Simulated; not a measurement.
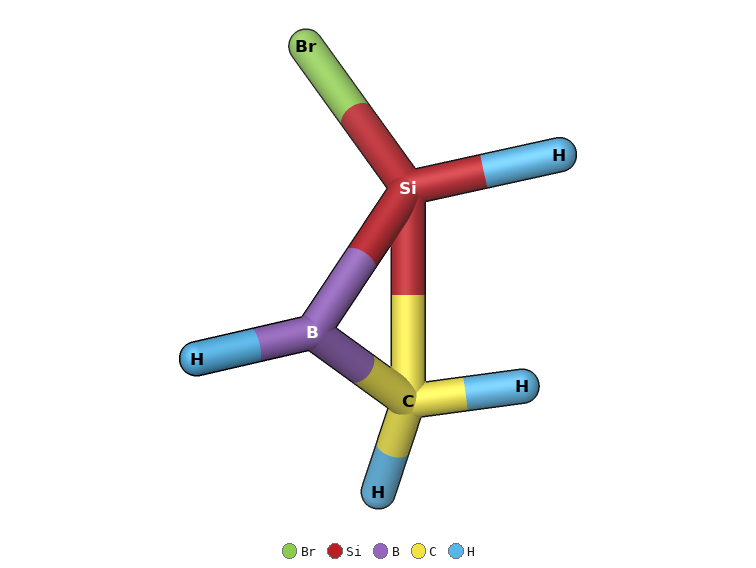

Starting geometry of the run.

Input:

```yaml
crystal:
  periodic: [false, false, false]
  atoms:
    - {symbol: Br, position_ang: [-1.946326, 1.950019, -0.817232]}
    - {symbol: Si, position_ang: [-0.026084, 0.878927, -0.551390]}
    - {symbol: B, position_ang: [0.527554, 0.121930, 1.085988]}
    - {symbol: C, position_ang: [0.220263, -1.007397, 0.176567]}
    - {symbol: H, position_ang: [0.614106, 0.791449, -1.879536]}
    - {symbol: H, position_ang: [0.337254, 0.278339, 2.245378]}
    - {symbol: H, position_ang: [0.683732, -1.169201, -0.803001]}
    - {symbol: H, position_ang: [-0.318197, -1.901067, 0.487526]}
basis:
  gaussian: {orbitals: def2-SVP}
hamiltonian: {xc: {name: r2SCAN}}
md: {timestep: 1 fs, n_steps: 20, ensemble: nvt_nose_hoover, temperature: 1000, initial_velocities: maxwell_boltzmann, seed: 878}
```

Command:

```sh
dft run in.yaml --threads 2 --pin off --events-out ev --progress --plain --max-ram 4352MiB
```

Result (its end):

```
mean field -79687.08211059 eV, -2928.4462537201 hartree, gradient 2.3e-5 eV, S^2 0.000000; 1 other end points of the search recorded, 0 dependent functions left out
the calculation of the forces begins
reference -79687.08211974 eV, -2928.4462540561 hartree; 32, 32 occupied and 66, 66 virtual orbitals, 1085 factors
md step    20: t =    20.00 fs  T =   550.5 K  F+E_penalty+E_count = -79687.08211059 eV  E_kin = 0.426977 eV  conserved = -79686.66067109 eV  (29 SCF iters)
Total energy: -79687.08211974 eV, -2928.4462540561 hartree
Atom 0 at    -1.967472     1.916653    -0.807768 Å, force     0.999933    -0.106036     0.117700 eV/Å
Atom 1 at     0.143077     0.974737    -0.580406 Å, force    -1.489975    -0.406661     1.113812 eV/Å
Atom 2 at     0.565743     0.082314     1.121756 Å, force    -1.238615    -0.311602    -0.698518 eV/Å
Atom 3 at    -0.004774    -0.986779     0.152907 Å, force     0.165978     0.621660     1.375935 eV/Å
Atom 4 at     0.611671     0.749429    -1.924046 Å, force     0.384248    -0.118530    -0.854512 eV/Å
Atom 5 at     0.317265     0.504394     2.272818 Å, force     0.277242    -0.669328    -0.940329 eV/Å
Atom 6 at     0.427969    -1.368103    -0.778080 Å, force     0.366159     0.251324    -0.214544 eV/Å
Atom 7 at    -0.805008    -1.731616     0.436236 Å, force     0.535030     0.739173     0.100456 eV/Å
Dipole moment:     0.256630    -0.235113    -0.112912 e Å
```

The calculation finished and met its thresholds.

Cost: the run behind this (8 atoms in its input) needed 1.9 min on 2 threads of Arm Neoverse N1. The host was shared, so the time is rough. The program was a development build.
